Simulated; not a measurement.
# NbI: one candidate structure, part 2 of 3

Aim: relax NbI from this start, hexagonal BN type (P6_3/mmc, No. 194), and see where it ends.

DFT PBE, scalar-relativistic, plane waves, PAW.

**3. Coarse relaxation (candidate A)**

File input.yaml:

```yaml
crystal:
  lattice:
    - [4.0765535714, 0.0, 0.0]
    - [-2.0382767858, 3.5303989527, 0.0]
    - [0.0, 0.0, 10.844580117]
  atoms:
    - { symbol: Nb, position: [0.3333333333, 0.6666666667, 0.25] }
    - { symbol: Nb, position: [0.6666666667, 0.3333333333, 0.75] }
    - { symbol: I, position: [0.3333333333, 0.6666666667, 0.75] }
    - { symbol: I, position: [0.6666666667, 0.3333333333, 0.25] }
basis:
  ecutwfc: 420
kpoints:
  mp_grid: { grid: [6, 6, 2] }
hamiltonian:
  xc: pbe
scf:
  occupations: { method: gaussian, width: 0.1 }
  lower_state_search: "off"
output:
  forces: true
  stress: true
  eigenvalues: true
relax:
  adjacent_minimum: "off"
  f_tol: 0.04
  max_steps: 70
  cell: { stress_tol: 0.4 }
```

Launch:

```
$ dft run input.yaml --threads 1 --pin off --max-ram 2560MiB --backend cpu --events-out ev --progress --plain --runs-dir out
```

The program printed:

```text
Warning: RAYON_NUM_THREADS=1 ignored (pool sized by the plan → 1); use --threads N
Engine: dft, aarch64-unknown-linux-gnu
Pseudopotentials: kind: paw
Pseudopotential: Nb, paw, valence charge 13, recommended cutoff 420 eV (normal), Nb.paw
Pseudopotential: I, paw, valence charge 17, recommended cutoff 420 eV (normal), I.paw
Functional definition: PBE
  parameter kappa = 0.804
  parameter beta = 0.06672455060314922
  exchange = pbe_x(kappa = kappa, mu = beta*pi^2/3)
  correlation = pbe_c(beta = beta)
Crystal: 4 atoms, lattice volume = 156.074 Å³
Basis set: ecut = 420 eV, 3061 PW (Γ), exchange–correlation on 60×60×150 points (8 copies of the dense FFT grid, shifted against one another)
Bands: 36, of which v1, the nominal top of the filled ones, is band 30 counted from 1 (29 counted from 0)
Symmetry: 24 space group operations
Space group: P63/mmc (ITA 194), of the structure as read, at distance tolerance 5.4e-5 Å
k-points: 14 of 72
Non-local potential: Nb, projectors of the file, l = 0: 3, l = 1: 2, l = 2: 2, l = 3: 1
Non-local potential: I, projectors of the file, l = 0: 2, l = 1: 2, l = 2: 2, l = 3: 2
PAW form: soft (Blöchl's): semilocal exchange-correlation on the pseudo side does not see the compensation charge
PAW one-centre angular grid: Nb, 590 points (default); XC on 64 Gauss nodes
PAW one-centre angular grid: I, 590 points (default); XC on 64 Gauss nodes
Initial density: superposition of atomic densities (neutral atoms: chi_scale 0, normalization atom), corrected by the library's trained network
Initial wavefunctions: pseudopotential atomic-orbital guess
Functional: x = pbe(κ = 0.804, μ = 0.2195149727645171), c = pbe(β = 0.06672455060314922)
SCF iter   1: F=—  HF=-24118.610229 eV  |F-HF|=—  |Δ(HF+E_count)|=         —  Δρ=1.56e-2  dr2=2.35e-1  ethr=1.77e-3  ⟨swp⟩=6.6  Hψ=2354  notcnv=0
preconditioner: auto → LDOS  [metal: Δε(μ)=0.018 eV  Ē_g=6.961 eV  σ=0.100 eV  W_gap=0.10  n_scr=38 (ndim 8)  ℏωp=14.6 eV  f_vac=0.276  D(μ)=5.00/eV (n_scr^D=38)  β→1.0]
SCF iter   2: F=—  HF=-24118.581937 eV  |F-HF|=—  |Δ(HF+E_count)|=   2.83e-2  Δρ=2.67e-3  dr2=8.97e-3  ethr=3.92e-4  ⟨swp⟩=2.1  Hψ=790  notcnv=0  defer=5
SCF iter   3: F=—  HF=-24118.587398 eV  |F-HF|=—  |Δ(HF+E_count)|=   5.46e-3  Δρ=7.89e-4  dr2=1.03e-3  ethr=1.50e-5  ⟨swp⟩=2.6  Hψ=1024  notcnv=0  defer=5
SCF iter   4: F=—  HF=-24118.588014 eV  |F-HF|=—  |Δ(HF+E_count)|=   6.16e-4  Δρ=3.61e-4  dr2=1.62e-4  ethr=1.72e-6  ⟨swp⟩=2.9  Hψ=1097  notcnv=0  defer=5
SCF iter   5: F=—  HF=-24118.588036 eV  |F-HF|=—  |Δ(HF+E_count)|=   2.20e-5  Δρ=8.00e-5  dr2=1.77e-5  ethr=2.70e-7  ⟨swp⟩=2.4  Hψ=930  notcnv=0  defer=5
SCF iter   6: F=—  HF=-24118.588031 eV  |F-HF|=—  |Δ(HF+E_count)|=   4.71e-6  Δρ=1.89e-5  dr2=5.93e-7  ethr=2.96e-8  ⟨swp⟩=2.1  Hψ=693  notcnv=0  defer=5
SCF iter   7: F=—  HF=-24118.588033 eV  |F-HF|=—  |Δ(HF+E_count)|=   1.23e-6  Δρ=8.79e-6  dr2=2.41e-7  ethr=1.67e-10  ⟨swp⟩=9.3  Hψ=2450  notcnv=0
SCF iter   8: F=-24118.588033 eV  HF=-24118.588033 eV  |F-HF|=1.05e-8  |Δ(HF+E_count)|=   2.56e-9  Δρ=3.10e-6  dr2=2.51e-8  ethr=1.67e-10  ⟨swp⟩=5.0  Hψ=1768  notcnv=0
SCF 1 converged in 8 iterations: F = -24118.588033 eV  dr2 = 2.51e-8
relax step   1: F+E_penalty+E_count = -24118.58803253 eV  Δ(F+E_penalty+E_count) = +0.000e0 eV  max|allowed force component| = 1.480e-16 eV/Å  Δτ_max = 0.0000 Å  P = +25.981 GPa  Ω = 156.074 Å³  (8 SCF iters, dr2 threshold 1.00e-7 eV, accepted)
Crystal: 4 atoms, lattice volume = 171.368 Å³
Basis set: ecut = 420 eV, 3319 PW (Γ), exchange–correlation on 60×60×150 points (8 copies of the dense FFT grid, shifted against one another)
Initial density: handed on by an earlier stage of this run
Initial wavefunctions: those handed on with the density
iter 1 solved again at ethr=4.37e-4 eV; its pass at ethr=3.10e-3 eV (dr2=2.62e-1 eV) is discarded
SCF iter   1: F=—  HF=-24121.414030 eV  |F-HF|=—  |Δ(HF+E_count)|=         —  Δρ=8.16e-3  dr2=2.65e-1  ethr=4.37e-4  ⟨swp⟩=1.1  Hψ=2882  notcnv=0
preconditioner: auto → LDOS  [metal: Δε(μ)=0.021 eV  Ē_g=6.551 eV  σ=0.100 eV  W_gap=0.12  n_scr=36 (ndim 8)  ℏωp=13.9 eV  f_vac=0.298  D(μ)=7.16/eV (n_scr^D=50)  β→1.0]
SCF iter   2: F=—  HF=-24121.355391 eV  |F-HF|=—  |Δ(HF+E_count)|=   5.86e-2  Δρ=4.83e-3  dr2=3.52e-2  ethr=4.37e-4  ⟨swp⟩=2.9  Hψ=783  notcnv=0
SCF iter   3: F=—  HF=-24121.354289 eV  |F-HF|=—  |Δ(HF+E_count)|=   1.10e-3  Δρ=1.51e-3  dr2=9.13e-3  ethr=5.86e-5  ⟨swp⟩=2.1  Hψ=979  notcnv=0  defer=1
SCF iter   4: F=—  HF=-24121.353321 eV  |F-HF|=—  |Δ(HF+E_count)|=   9.68e-4  Δρ=5.55e-4  dr2=1.28e-3  ethr=1.52e-5  ⟨swp⟩=2.0  Hψ=591  notcnv=0  defer=1
SCF iter   5: F=—  HF=-24121.353198 eV  |F-HF|=—  |Δ(HF+E_count)|=   1.23e-4  Δρ=1.36e-4  dr2=5.19e-5  ethr=2.14e-6  ⟨swp⟩=2.1  Hψ=698  notcnv=0  defer=1
SCF iter   6: F=—  HF=-24121.353206 eV  |F-HF|=—  |Δ(HF+E_count)|=   8.38e-6  Δρ=2.97e-5  dr2=1.70e-6  ethr=8.66e-8  ⟨swp⟩=2.4  Hψ=748  notcnv=0  defer=1
iter 7 did not close the SCF: its close was put off until two iterations running show no level that it waits for move by more than its bar (scf_convergence_deferred on its scf_iter line)
SCF iter   7: F=-24121.353206 eV  HF=-24121.353206 eV  |F-HF|=3.19e-8  |Δ(HF+E_count)|=   1.68e-7  Δρ=7.81e-6  dr2=1.71e-7  ethr=6.67e-10  ⟨swp⟩=8.8  Hψ=2412  notcnv=0
iter 8 did not close the SCF: its close was put off until two iterations running show no level that it waits for move by more than its bar (scf_convergence_deferred on its scf_iter line)
SCF iter   8: F=-24121.353206 eV  HF=-24121.353206 eV  |F-HF|=1.03e-8  |Δ(HF+E_count)|=   5.51e-8  Δρ=1.70e-6  dr2=7.73e-9  ethr=2.85e-10  ⟨swp⟩=2.7  Hψ=1999  notcnv=0
SCF iter   9: F=-24121.353206 eV  HF=-24121.353206 eV  |F-HF|=2.84e-10  |Δ(HF+E_count)|=   1.27e-8  Δρ=3.40e-7  dr2=4.08e-10  ethr=1.29e-11  ⟨swp⟩=1.7  Hψ=1254  notcnv=0
SCF 2 converged in 9 iterations: F = -24121.353206 eV  dr2 = 4.08e-10
relax step   2: F+E_penalty+E_count = -24121.35320614 eV  Δ(F+E_penalty+E_count) = -2.765e0 eV  max|allowed force component| = 5.089e-17 eV/Å  Δτ_max = 0.0000 Å  P = +12.385 GPa  Ω = 171.368 Å³  energy of the carried Pulay correction = -1.582e-3 eV  (9 SCF iters, dr2 threshold 4.00e-7 eV, accepted)
Crystal: 4 atoms, lattice volume = 182.114 Å³
Basis set: ecut = 420 eV, 3569 PW (Γ), exchange–correlation on 60×60×150 points (8 copies of the dense FFT grid, shifted against one another)
iter 1 solved again at ethr=2.90e-4 eV; its pass at ethr=3.10e-3 eV (dr2=1.74e-1 eV) is discarded
SCF iter   1: F=—  HF=-24122.664415 eV  |F-HF|=—  |Δ(HF+E_count)|=         —  Δρ=6.74e-3  dr2=1.74e-1  ethr=2.90e-4  ⟨swp⟩=1.5  Hψ=2970  notcnv=0
preconditioner: auto → LDOS  [metal: Δε(μ)=0.025 eV  Ē_g=6.162 eV  σ=0.100 eV  W_gap=0.14  n_scr=36 (ndim 8)  ℏωp=13.5 eV  f_vac=0.278  D(μ)=8.23/eV (n_scr^D=56)  β→1.0]
SCF iter   2: F=—  HF=-24122.627111 eV  |F-HF|=—  |Δ(HF+E_count)|=   3.73e-2  Δρ=4.18e-3  dr2=2.85e-2  ethr=2.90e-4  ⟨swp⟩=2.4  Hψ=795  notcnv=0
SCF iter   3: F=—  HF=-24122.625345 eV  |F-HF|=—  |Δ(HF+E_count)|=   1.77e-3  Δρ=1.24e-3  dr2=6.27e-3  ethr=4.76e-5  ⟨swp⟩=2.0  Hψ=885  notcnv=0
SCF iter   4: F=—  HF=-24122.624712 eV  |F-HF|=—  |Δ(HF+E_count)|=   6.33e-4  Δρ=4.16e-4  dr2=7.98e-4  ethr=1.04e-5  ⟨swp⟩=2.0  Hψ=591  notcnv=0
SCF iter   5: F=—  HF=-24122.624673 eV  |F-HF|=—  |Δ(HF+E_count)|=   3.91e-5  Δρ=1.23e-4  dr2=3.93e-5  ethr=1.33e-6  ⟨swp⟩=2.1  Hψ=708  notcnv=0
SCF iter   6: F=—  HF=-24122.624693 eV  |F-HF|=—  |Δ(HF+E_count)|=   1.95e-5  Δρ=4.02e-5  dr2=2.15e-6  ethr=6.56e-8  ⟨swp⟩=2.3  Hψ=951  notcnv=0
SCF iter   7: F=-24122.624692 eV  HF=-24122.624692 eV  |F-HF|=4.87e-8  |Δ(HF+E_count)|=   5.98e-7  Δρ=9.85e-6  dr2=1.79e-7  ethr=6.67e-10  ⟨swp⟩=8.1  Hψ=2421  notcnv=0
SCF 3 converged in 7 iterations: F = -24122.624692 eV  dr2 = 1.79e-7
relax step   3: F+E_penalty+E_count = -24122.62469210 eV  Δ(F+E_penalty+E_count) = -1.271e0 eV  max|allowed force component| = 5.667e-17 eV/Å  Δτ_max = 0.0000 Å  P = +4.111 GPa  Ω = 182.114 Å³  energy of the carried Pulay correction = -2.648e-3 eV  (7 SCF iters, dr2 threshold 4.00e-7 eV, accepted)
[... from here on, the SCF cycles and remarks between the steps are left out ...]
relax step   4: F+E_penalty+E_count = -24122.93697862 eV  Δ(F+E_penalty+E_count) = -3.123e-1 eV  max|allowed force component| = 1.781e-16 eV/Å  Δτ_max = 0.0000 Å  P = +0.831 GPa  Ω = 181.629 Å³  energy of the carried Pulay correction = -2.668e-3 eV  (7 SCF iters, dr2 threshold 4.00e-7 eV, accepted)
relax step   5: F+E_penalty+E_count = -24123.06116941 eV  Δ(F+E_penalty+E_count) = -1.242e-1 eV  max|allowed force component| = 4.279e-17 eV/Å  Δτ_max = 0.0000 Å  P = -0.556 GPa  Ω = 175.862 Å³  energy of the carried Pulay correction = -2.187e-3 eV  (6 SCF iters, dr2 threshold 4.00e-7 eV, accepted)
relax step   6: F+E_penalty+E_count = -24123.19726188 eV  Δ(F+E_penalty+E_count) = -1.361e-1 eV  max|allowed force component| = 1.469e-16 eV/Å  Δτ_max = 0.0000 Å  P = -1.200 GPa  Ω = 167.345 Å³  energy of the carried Pulay correction = -1.410e-3 eV  (6 SCF iters, dr2 threshold 4.00e-7 eV, accepted)
relax step   7: F+E_penalty+E_count = -24123.40727172 eV  Δ(F+E_penalty+E_count) = -2.100e-1 eV  max|allowed force component| = 7.401e-17 eV/Å  Δτ_max = 0.0000 Å  P = -1.769 GPa  Ω = 158.091 Å³  energy of the carried Pulay correction = -5.080e-4 eV  (6 SCF iters, dr2 threshold 4.00e-7 eV, accepted)
relax step   8: F+E_penalty+E_count = -24123.74152223 eV  Δ(F+E_penalty+E_count) = -3.343e-1 eV  max|allowed force component| = 1.434e-16 eV/Å  Δτ_max = 0.0000 Å  P = -2.388 GPa  Ω = 148.471 Å³  energy of the carried Pulay correction = +4.930e-4 eV  (6 SCF iters, dr2 threshold 4.00e-7 eV, accepted)
relax step   9: F+E_penalty+E_count = -24124.21135925 eV  Δ(F+E_penalty+E_count) = -4.698e-1 eV  max|allowed force component| = 1.642e-16 eV/Å  Δτ_max = 0.0000 Å  P = -3.008 GPa  Ω = 139.142 Å³  energy of the carried Pulay correction = +1.531e-3 eV  (6 SCF iters, dr2 threshold 4.00e-7 eV, accepted)
relax step  10: F+E_penalty+E_count = -24124.78338754 eV  Δ(F+E_penalty+E_count) = -5.720e-1 eV  max|allowed force component| = 9.368e-17 eV/Å  Δτ_max = 0.0000 Å  P = -3.216 GPa  Ω = 129.721 Å³  energy of the carried Pulay correction = +2.651e-3 eV  (6 SCF iters, dr2 threshold 4.00e-7 eV, accepted)
relax step  11: F+E_penalty+E_count = -24125.29022048 eV  Δ(F+E_penalty+E_count) = -5.068e-1 eV  max|allowed force component| = 2.544e-17 eV/Å  Δτ_max = 0.0000 Å  P = -2.245 GPa  Ω = 120.315 Å³  energy of the carried Pulay correction = +3.849e-3 eV  (6 SCF iters, dr2 threshold 4.00e-7 eV, accepted)
relax step  12: F+E_penalty+E_count = -24125.35898038 eV  Δ(F+E_penalty+E_count) = -6.876e-2 eV  max|allowed force component| = 7.633e-17 eV/Å  Δτ_max = 0.0000 Å  P = +2.387 GPa  Ω = 110.363 Å³  energy of the carried Pulay correction = +5.216e-3 eV  (7 SCF iters, dr2 threshold 4.00e-7 eV, accepted)
relax step  13: F+E_penalty+E_count = -24125.40873120 eV  Δ(F+E_penalty+E_count) = -4.975e-2 eV  max|allowed force component| = 6.476e-17 eV/Å  Δτ_max = 0.0000 Å  P = -0.765 GPa  Ω = 115.381 Å³  energy of the carried Pulay correction = +4.509e-3 eV  (5 SCF iters, dr2 threshold 4.00e-7 eV, accepted)
relax step  14: F+E_penalty+E_count = -24125.41171143 eV  Δ(F+E_penalty+E_count) = -2.980e-3 eV  max|allowed force component| = 7.170e-17 eV/Å  Δτ_max = 0.0000 Å  P = -0.127 GPa  Ω = 114.328 Å³  energy of the carried Pulay correction = +4.658e-3 eV  (5 SCF iters, dr2 threshold 4.00e-7 eV, accepted)
Basis set: ecut = 420 eV, 2209 PW (Γ), exchange–correlation on 64×64×80 points (8 copies of the dense FFT grid, shifted against one another)
Initial wavefunctions: pseudopotential atomic-orbital guess (no wavefunctions were taken with the density)
iter 1 solved again at ethr=3.64e-7 eV; its pass at ethr=3.10e-3 eV (dr2=2.18e-4 eV) is discarded
SCF iter   1: F=—  HF=-24125.414037 eV  |F-HF|=—  |Δ(HF+E_count)|=         —  Δρ=1.46e-3  dr2=1.07e-4  ethr=3.64e-7  ⟨swp⟩=3.6  Hψ=3428  notcnv=0
preconditioner: auto → LDOS  [metal: Δε(μ)=0.042 eV  Ē_g=6.656 eV  σ=0.100 eV  W_gap=0.22  n_scr=22 (ndim 8)  ℏωp=17.0 eV  f_vac=0.053  D(μ)=7.27/eV (n_scr^D=72)  β→1.0]
SCF iter   2: F=—  HF=-24125.427903 eV  |F-HF|=—  |Δ(HF+E_count)|=   1.39e-2  Δρ=9.86e-5  dr2=1.47e-5  ethr=1.78e-7  ⟨swp⟩=2.1  Hψ=901  notcnv=0
SCF iter   3: F=—  HF=-24125.427921 eV  |F-HF|=—  |Δ(HF+E_count)|=   1.78e-5  Δρ=3.36e-5  dr2=1.50e-6  ethr=2.45e-8  ⟨swp⟩=2.0  Hψ=899  notcnv=0
SCF iter   4: F=—  HF=-24125.427922 eV  |F-HF|=—  |Δ(HF+E_count)|=   5.89e-7  Δρ=1.17e-5  dr2=3.58e-7  ethr=2.49e-9  ⟨swp⟩=2.0  Hψ=869  notcnv=0
SCF iter   5: F=—  HF=-24125.427922 eV  |F-HF|=—  |Δ(HF+E_count)|=   3.20e-8  Δρ=7.60e-6  dr2=1.24e-7  ethr=5.97e-10  ⟨swp⟩=2.5  Hψ=889  notcnv=0
SCF iter   6: F=—  HF=-24125.427922 eV  |F-HF|=—  |Δ(HF+E_count)|=   1.77e-8  Δρ=1.90e-6  dr2=9.45e-9  ethr=2.07e-10  ⟨swp⟩=2.1  Hψ=651  notcnv=0
SCF iter   7: F=-24125.427922 eV  HF=-24125.427922 eV  |F-HF|=3.35e-10  |Δ(HF+E_count)|=   1.46e-9  Δρ=5.13e-7  dr2=4.49e-10  ethr=4.27e-12  ⟨swp⟩=5.9  Hψ=1920  notcnv=0
SCF 15 converged in 7 iterations: F = -24125.427922 eV  dr2 = 4.49e-10
relax step  15: F+E_penalty+E_count = -24125.42792169 eV  Δ(F+E_penalty+E_count) = -1.621e-2 eV  max|allowed force component| = 4.163e-17 eV/Å  Δτ_max = 0.0000 Å  P = +0.175 GPa  Ω = 114.328 Å³  stress off target by 2.84e-1 GPa  SCF on the basis re-selected at this cell (its energy is not comparable with the rows above)  (7 SCF iters)
basis re-selected at this cell: Δ(F+E_penalty+E_count) = -1.621e-2 eV, ΔP = +0.303 GPa vs the last step (what re-selecting the basis moved, of the pressure what is left beyond the Pulay correction that the steps carried, after the strain that the cell walked since its last selection, with what the two solves' SCF thresholds leave and, on support functions, any second-order correction that the steps lacked; it is no measure of the basis error at this ecutwfc). The dense FFT grid was sized anew with the basis: this SCF ran on 32×32×40 points, the steps before it on 30×30×75, so part of this shift can come from that change (see relax.cell in the input reference). This SCF's stress stands 2.84e-1 GPa from its target on what of the cell is left free (relax.cell.stress_tol is 4.00e-1 GPa) and its largest allowed force component is 4.16e-17 eV/Å (relax.f_tol is 4.00e-2 eV/Å): within both
SCF converged after 7 iterations
Free energy (F): -24125.427922 eV
Harris-Foulkes:  -24125.427922 eV  (|F-HF|=3.35e-10)
Internal energy: -24125.391617 eV  (E = F + TS)
E sigma→0 (E₀):  -24125.409770 eV
Entropy (-TS):   -0.036304 eV (-9.076 meV/atom)
Fermi energy:    11.817615 eV
--- Per-component energies (eV) ---
  E_band       = -972.561031
  E_kinetic    = 1167.773827
  E_local      = -5883.110105  (includes V_loc(G=0)·N_el)
  E_nonlocal   = 68.116358
  E_hartree    = 2703.418589
  E_xc         = -602.693249
  E_vxc        = -677.784926  (∫ρ·V_xc dr)
  E_paw        = -15784.448223  (= ΣΔE_a)
  E_vpaw       = -1054.394216  (= ΣTr[D̂ρ^β])
  E_aug_tail   = 0.000007  (compensation charges beyond the density's cutoff)
  E_ewald      = -5794.448821
  E_smearing   = -0.036304  (= −TS)
  E_closure    = 0.000000  (closes the sum)
  Σ components = -24125.427922   (vs F -24125.427922, Δ=0.00e0)
--- Forces (eV/Å), atoms counted from 1 ---
  atom   1  Nb    -0.00000000    -0.00000000     0.00000000
  atom   2  Nb     0.00000000     0.00000000    -0.00000000
  atom   3  I     -0.00000000    -0.00000000    -0.00000000
  atom   4  I      0.00000000     0.00000000     0.00000000
  max |Σ_I F_I| component: 3.70e-17 eV/Å
--- Stress (GPa, compression-positive) ---
        0.284296      -0.000000      -0.000000
       -0.000000       0.284296       0.000000
       -0.000000       0.000000      -0.043483
  P = ⅓ Tr σ = 0.1750 GPa (1.750 kbar)
--- Band table (eV; the first three rows and the last of 14) ---
  k-point 0: bands = ["-43.4035", "-43.4001", "-35.6418", "-35.6402", "-35.6248", "-35.6248", "-35.6234", "-35.6234", "-35.6209", "-35.6209", "-35.6209", "-35.6209", "-19.5804", "-19.5759", "-19.5759", "-19.5577", "-19.5577", "-19.5268", "-3.9190", "-3.2408", "5.3866", "5.8611", "5.8611", "6.2683", "6.2683", "8.1788", "10.5347", "10.5347", "10.8462", "12.1573", "12.2504", "12.2504", "12.8041", "13.5093", "14.0522", "14.0522"]
  k-point 1: bands = ["-43.4017", "-43.4017", "-35.6414", "-35.6414", "-35.6242", "-35.6242", "-35.6242", "-35.6242", "-35.6208", "-35.6208", "-35.6208", "-35.6208", "-19.5667", "-19.5667", "-19.5667", "-19.5667", "-19.5536", "-19.5536", "-3.5154", "-3.5154", "5.6938", "5.6938", "5.9793", "5.9793", "5.9793", "5.9793", "11.7295", "11.7295", "11.7295", "11.7295", "12.4196", "12.4196", "14.2003", "14.2003", "14.2003", "14.2003"]
  k-point 2: bands = ["-43.4032", "-43.4002", "-35.6420", "-35.6406", "-35.6249", "-35.6248", "-35.6235", "-35.6234", "-35.6209", "-35.6207", "-35.6204", "-35.6203", "-19.5810", "-19.5781", "-19.5769", "-19.5644", "-19.5585", "-19.5297", "-3.8223", "-3.2157", "5.4768", "5.7101", "5.9127", "6.1197", "6.4753", "7.7772", "10.3942", "10.8921", "10.9496", "12.3727", "12.3840", "12.5920", "12.8049", "13.0929", "13.3064", "13.4521"]
  k-point 13: bands = ["-43.4014", "-43.4014", "-35.6427", "-35.6427", "-35.6242", "-35.6242", "-35.6242", "-35.6242", "-35.6204", "-35.6204", "-35.6186", "-35.6186", "-19.6053", "-19.6053", "-19.5775", "-19.5775", "-19.5359", "-19.5359", "-3.2039", "-3.2039", "4.8271", "4.8271", "6.2429", "6.2429", "6.6032", "6.6032", "10.4884", "10.4884", "11.6791", "11.6791", "12.1885", "12.1885", "12.5537", "12.5537", "14.5899", "14.5899"]
--- Relaxed structure (14 steps of the walk, 14 accepted, 1 SCFs on fresh bases) ---
  F+E_penalty+E_count = -24125.42792169 eV   max|allowed force component| = 4.163e-17 eV/Å   (the final SCF, on the basis selected at the relaxed cell)
  cell:  # Å, volume = 114.3277 Å³
    - [4.706306768924302, 6.665420745789117e-11, 0.0]
    - [-2.353153384519875, 4.075781219857778, 0.0]
    - [0.0, 0.0, 5.960193001764325]
  atoms:
    - { symbol: Nb, position: [0.33333333333333326, 0.6666666666666665, 0.25000000000000006] }
    - { symbol: Nb, position: [0.6666666666666665, 0.3333333333333333, 0.7500000000000001] }
    - { symbol: I, position: [0.33333333333333326, 0.6666666666666665, 0.7500000000000001] }
    - { symbol: I, position: [0.6666666666666665, 0.3333333333333333, 0.25000000000000006] }
```

It took 74 s on 1 thread of Arm Neoverse V1, shared host; peak memory 0.43 GiB.

Relaxation path:

```
step  E - E(step 1) (eV/cell)  largest force component (eV/Å)  pressure (GPa)  volume (Å³)
   1                   0.0000                          0.0000           25.98       156.07
   2                  -2.7652                          0.0000           12.38       171.37
   3                  -4.0367                          0.0000            4.11       182.11
   4                  -4.3489                          0.0000            0.83       181.63
   5                  -4.4731                          0.0000           -0.56       175.86
   6                  -4.6092                          0.0000           -1.20       167.34
   7                  -4.8192                          0.0000           -1.77       158.09
   8                  -5.1535                          0.0000           -2.39       148.47
   9                  -5.6233                          0.0000           -3.01       139.14
  10                  -6.1954                          0.0000           -3.22       129.72
  11                  -6.7022                          0.0000           -2.24       120.32
  12                  -6.7709                          0.0000            2.39       110.36
  13                  -6.8207                          0.0000           -0.77       115.38
  14                  -6.8237                          0.0000           -0.13       114.33
  15                  -6.8399                          0.0000            0.18       114.33
```

Step 1 is the start. Step 15 repeats the geometry before it on a plane-wave basis chosen anew for that cell, so its energy need not be comparable with the rows above.

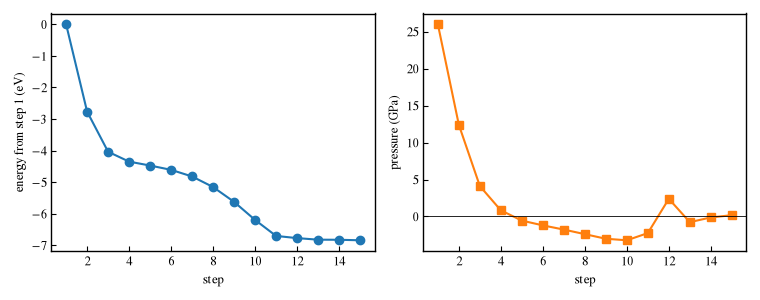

Energy and pressure along the relaxation.

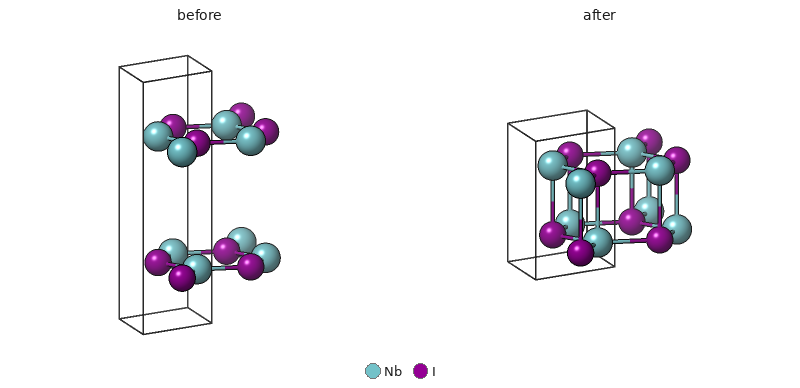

The structure before (left) and after (right) the relaxation, drawn at the same scale.

|  | before | after | change |
| --- | --- | --- | --- |
| a (Å) | 4.077 | 4.706 | +15.4 % |
| b (Å) | 4.077 | 4.706 | +15.4 % |
| c (Å) | 10.845 | 5.960 | -45.0 % |
| volume (Å³/atom) | 39.02 | 28.58 | -26.7 % |
| shortest distance (Å) | 2.354 | 2.717 | +15.4 % |
| space group (0.01 Å) | P6_3/mmc | P6_3/mmc | same |

Forces and stress were held to the start's 24 operations: a distortion of lower symmetry was not tested.

[end of part 2 of 3]
